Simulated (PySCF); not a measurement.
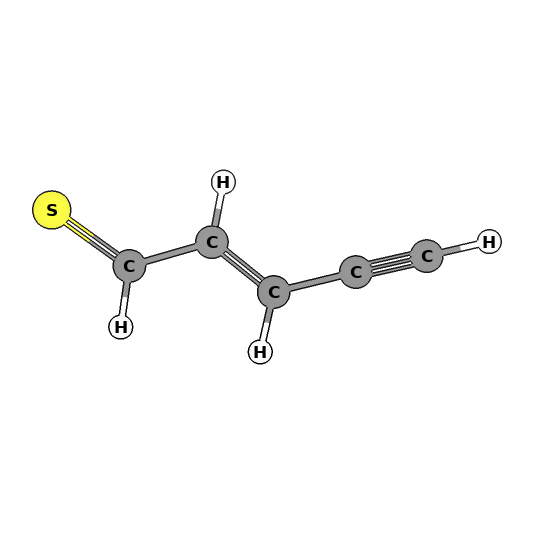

Rendered structure (ball-and-stick style). Double and triple bonds are drawn as two and three sticks.

The computed structure is the end point of a PBE0-D3(BJ)/def2-SVP optimisation. No frequency run is at hand to confirm it as a minimum.

Question: What is the molecular formula?

Answer: C₅H₄S, 10 atoms: 5 carbon, 4 hydrogen and 1 sulfur.

Question: Give the symmetry (Schoenflies symbol).

Answer: Cs.

Question: Name functional groups in it.

Answer: Among them: alkene, alkyne.

Question: How many atoms are distinct by symmetry?

Answer: 10: 1 C, 1 C, 1 C, 1 C, 1 C, 1 S, 1 H, 1 H, 1 H, 1 H.

Question: Does it have rings?

Answer: It has no ring.

Run time: the PBE0-D3(BJ)/def2-SVP geometry optimisation behind this (10 atoms in its input) took 23 s of wall time on one thread (processor not recorded).
